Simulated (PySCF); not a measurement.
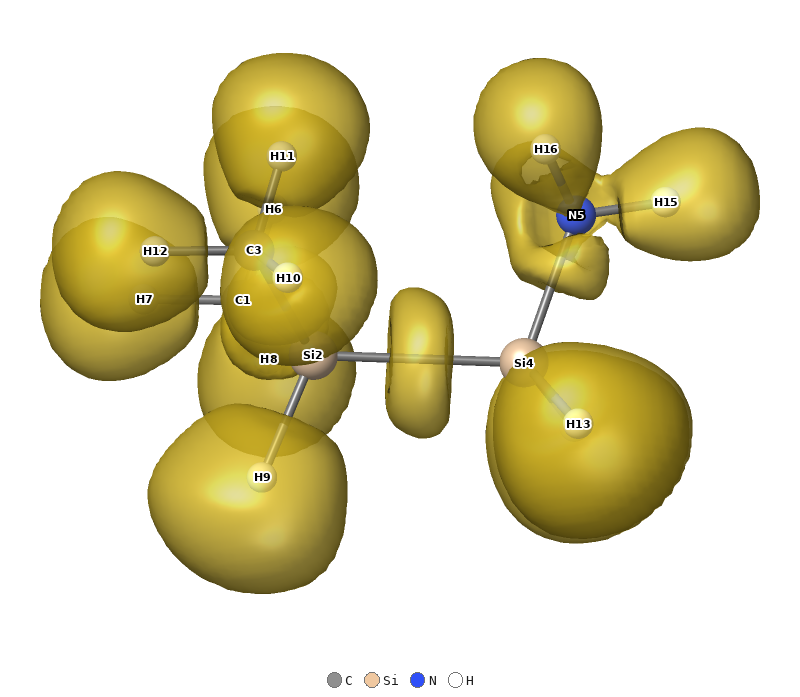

The picture shows: C$_{2}$H$_{11}$NSi$_{2}$ (SMILES C[SiH](C)[SiH2]N). Isosurface of the ELF at 0.8 (yellow), seen from one side. Core shells and regions of very low density are left out.

Geometry: GFN2-xTB.

These are results of PBE0/pcSseg-1, SCF density, gas phase, non-relativistic in PySCF, not measurements.

```xyz
16

C    -1.6680   -1.1882   -0.3928
Si   -0.6794    0.0956    0.6112
C    -0.9337    1.7826   -0.2476
Si    1.5500   -0.4797    0.8326
N     2.2505   -0.4781   -0.7482
H    -1.2773   -1.2810   -1.4025
H    -2.7178   -0.9186   -0.4710
H    -1.6151   -2.1704    0.0677
H    -1.3304    0.2006    1.9353
H    -0.4265    2.5805    0.2873
H    -0.5496    1.7736   -1.2645
H    -1.9865    2.0461   -0.3023
H     2.2706    0.3924    1.7866
H     1.7978   -1.8510    1.2934
H     3.1913   -0.8207   -0.8606
H     2.1166    0.3252   -1.3407
```

Question: Identify the bonds, lone pairs and shells in this picture.

Answer: The surface consists of two regions between bonded C–Si atoms (shared pairs), one region between bonded Si–Si atoms (shared pairs), nine regions around hydrogen nuclei and one joined region spread over several atoms (H, N), in which their bonds and any lone pairs are merged. Profiles from the grid: Si–N (1.73 Å): the ELF peaks at about 0.90 between the atoms; a shared but strongly polarised pair. C–Si (1.91 Å): the ELF peaks at about 0.95 between the atoms (localised, covalent bonding).

The PBE0/pcSseg-1 NMR shielding run behind this (16 atoms in its input) took 34 s of wall time on one thread of Intel Xeon at 2.7 GHz, with a peak memory of 0.73 GiB. The host was shared, so the time is rough.
